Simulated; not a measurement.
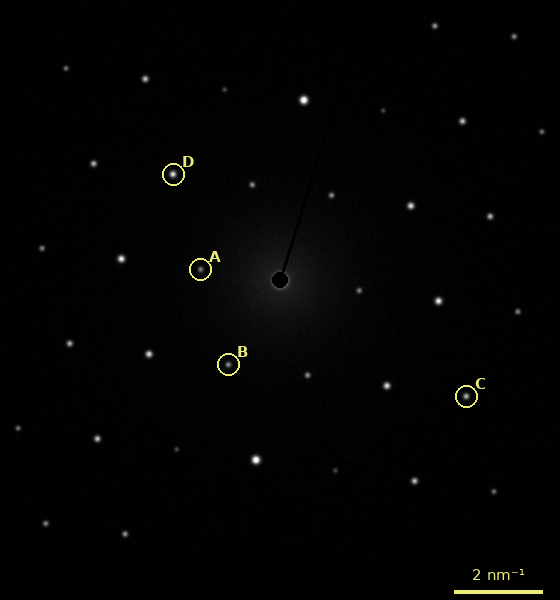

Computed electron diffraction pattern, 200 kV, single scattering only, B = 0.5 Å². The zone axis points towards the electron source and the pattern is seen from the source side.

Crystal: AcCoGe₃, space group I4mm (No. 107), a = 4.80 Å, c = 10.90 Å. Structure: the input geometry of an electronic-structure calculation (not necessarily at equilibrium); the starting structure was generated, so it need not be a known form of this composition.

```cif
data_structure
_symmetry_space_group_name_H-M 'I4mm'
_symmetry_Int_Tables_number 107
_cell_length_a 4.8026
_cell_length_b 4.8026
_cell_length_c 10.8953
_cell_angle_alpha 90.000
_cell_angle_beta 90.000
_cell_angle_gamma 90.000
_cell_volume 251.29
loop_
_atom_site_label
_atom_site_type_symbol
_atom_site_symmetry_multiplicity
_atom_site_Wyckoff_symbol
_atom_site_fract_x
_atom_site_fract_y
_atom_site_fract_z
_atom_site_occupancy
Ac1 Ac 2 a 0.00000 0.00000 0.33610 1
Co1 Co 2 a 0.00000 0.00000 0.00000 1
Ge1 Ge 2 a 0.50000 0.50000 0.27020 1
Ge2 Ge 4 b 0.00000 0.50000 0.10080 1
```

Spot A is indexed 0 0 -2 and spot B 0 1 -1.

> Give hkl for C, D.

C = −3A + B = 0 1 5 (d = 1.984 Å). D = 2A − B = 0 -1 -3 (d = 2.897 Å).

> Which zone axis is this?

The cross product of A and B is parallel to [100]; every spot obeys hu + kv + lw = 0.

> What are the spacings of A and B and the angle between them?

d(A) = 5.448 Å, d(B) = 4.395 Å, and the angle is 66.2°.

Time and hardware: the PBE single point behind this (5 atoms in its input) took 68 s on 4 threads of Arm Neoverse N1, with a peak memory of 1.2 GiB. Launch command: `dft run input.yaml --threads 4 --pin off --max-ram 6144MiB --backend cpu --events-out ev --progress --plain --runs-dir out`. The host was shared, and the program was a development build.
